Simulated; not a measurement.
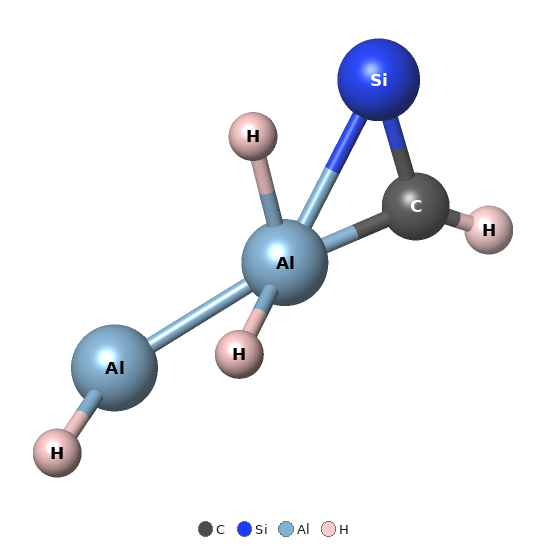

Computed geometry: PBE0-D4/def2-TZVP optimisation. No frequency run is at hand to confirm it as a minimum. Level of theory: RKS PBE0-D4/def2-TZVPP.

Computed properties:

The species is CH4Al2Si.
- HOMO energy (Kohn–Sham orbital): −6.23 eV
- LUMO energy (Kohn–Sham orbital): −2.76 eV
- HOMO–LUMO gap: 3.47 eV
- dispersion correction: −17.5 kJ/mol

Timing: the PBE0-D4/def2-TZVPP run behind this (8 atoms in its input) took 3.4 s of wall time on 2 threads of AMD EPYC 7R13. The host was shared, so the time is rough. The program was a development build.
